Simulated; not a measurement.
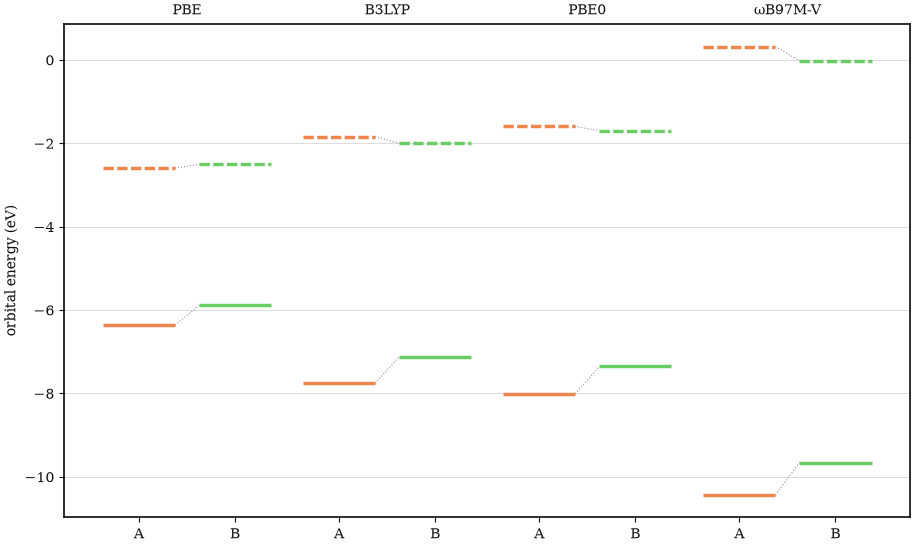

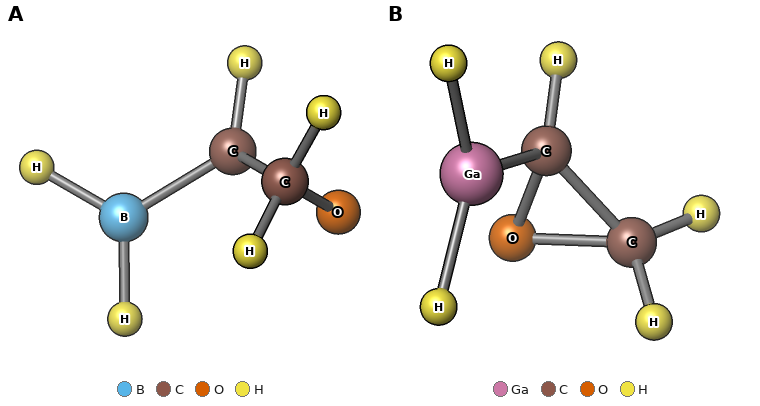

One change: A, C₂H₅BO (SMILES B[C@H]1CO1), becomes B, C₂H₅GaO (SMILES [GaH2][C@H]1CO1). BH₂ on C is replaced by GaH₂. HOMO (solid) and LUMO (dashed) computed in def2-TZVPP at PBE0-D4/def2-TZVP geometries, both minima by their frequencies, gas phase. Empty levels above zero depend strongly on the basis.

Q: What does the change do to HOMO and LUMO?

A: PBE: the HOMO rises by 0.48 eV, the LUMO rises by 0.09 eV, and the separation goes from 3.77 to 3.38 eV. B3LYP: the HOMO rises by 0.63 eV, the LUMO falls by 0.16 eV, and the separation goes from 5.91 to 5.13 eV. PBE0: the HOMO rises by 0.66 eV, the LUMO falls by 0.10 eV, and the separation goes from 6.41 to 5.65 eV. ωB97M-V: the HOMO rises by 0.78 eV, the LUMO falls by 0.34 eV, and the separation goes from 10.76 to 9.64 eV.

Q: Do the functionals agree on the effect?

A: Not on every direction; the HOMO shift lies between 0.48 and 0.78 eV and the LUMO shift between −0.34 and 0.09 eV, while the separations themselves differ by up to 7.0 eV between functionals.
